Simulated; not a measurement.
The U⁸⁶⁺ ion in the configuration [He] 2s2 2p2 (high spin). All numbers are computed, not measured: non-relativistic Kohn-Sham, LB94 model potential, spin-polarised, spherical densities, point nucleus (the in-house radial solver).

Wanted: the radial probability densities P² of 1s up, 2s up and 2p up, each times its occupation.

1s up: outer maximum at 0.0109 bohr, ⟨r⟩ = 0.0164 bohr, 0 nodes, eigenvalue −111.2 keV; 2p up: outer maximum at 0.0446 bohr, ⟨r⟩ = 0.0560 bohr, 0 nodes, eigenvalue −26.43 keV; 2s up: outer maximum at 0.0580 bohr, ⟨r⟩ = 0.0667 bohr, 1 node, eigenvalue −26.71 keV.

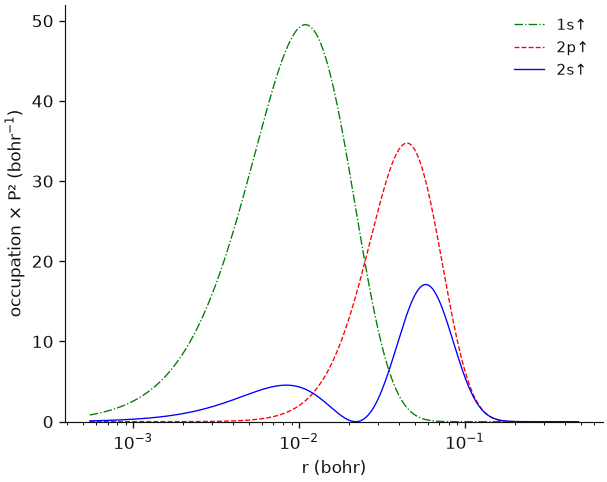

The run behind this took 0.07 s of wall time on one thread (processor not recorded).
